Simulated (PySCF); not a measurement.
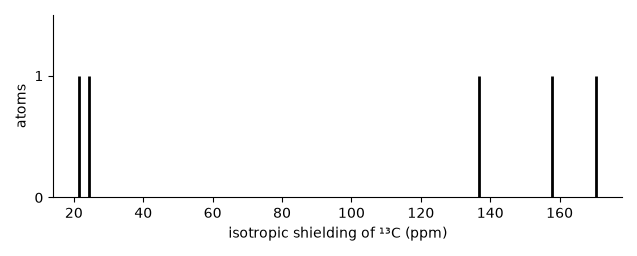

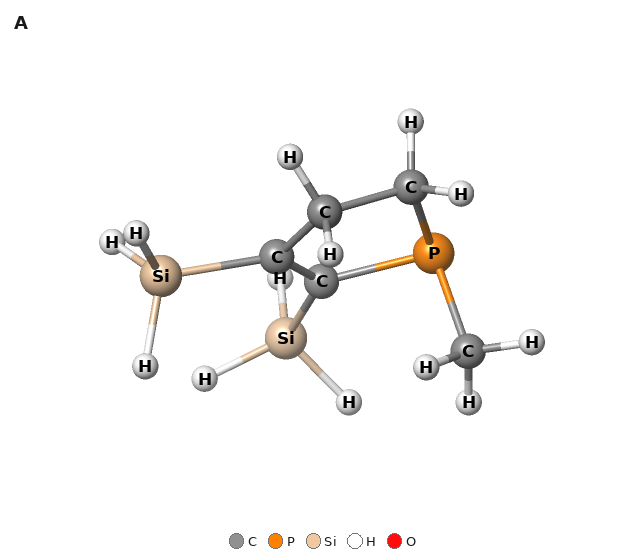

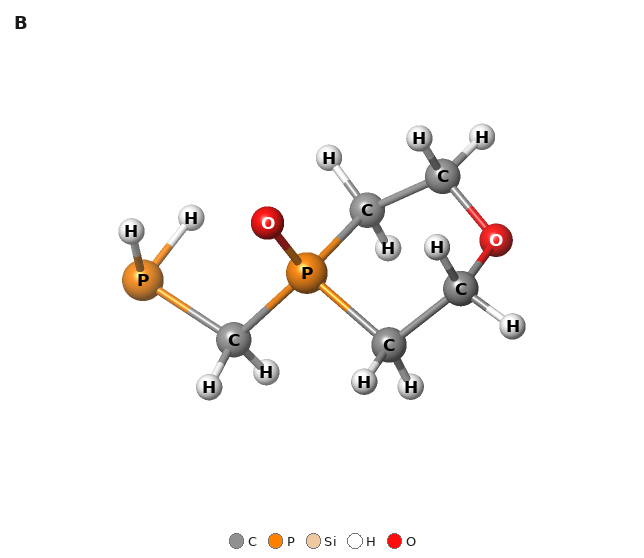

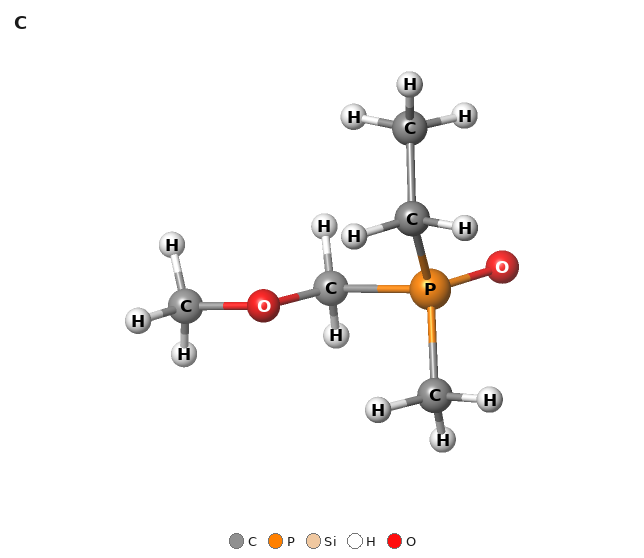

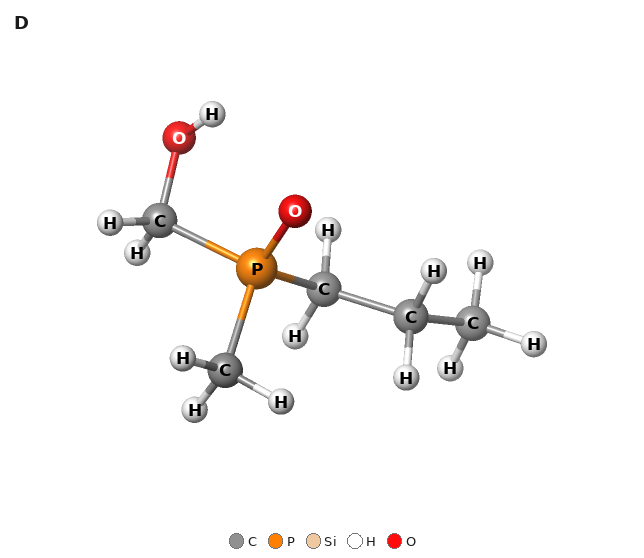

The sticks are computed shieldings of one of the molecules, for one fixed geometry (GFN2-xTB) with near-equal lines merged to their mean. Low shielding means a high chemical shift. Method: GIAO PBE0/pcSseg-1 NMR shielding, non-relativistic, gas phase (PySCF 2.14.0).

> Match the spectrum to a structure.

A, `CP1CCC([SiH3])=C1[SiH3]`. Its 5 C atoms give lines at 21.5, 24.5, 136.7, 157.8, 170.6 ppm.

The geometry is semi-empirical. Around P, Si such bond lengths and angles can be off by a tenth of an ångström or more and by several degrees, and values that hang on the shape move with them.

Cost: 4 timed runs behind this (PBE0/pcSseg-1 NMR shielding; inputs of 21 atoms) took 99 s to 2.9 min of wall time each, on one thread (processor not recorded).
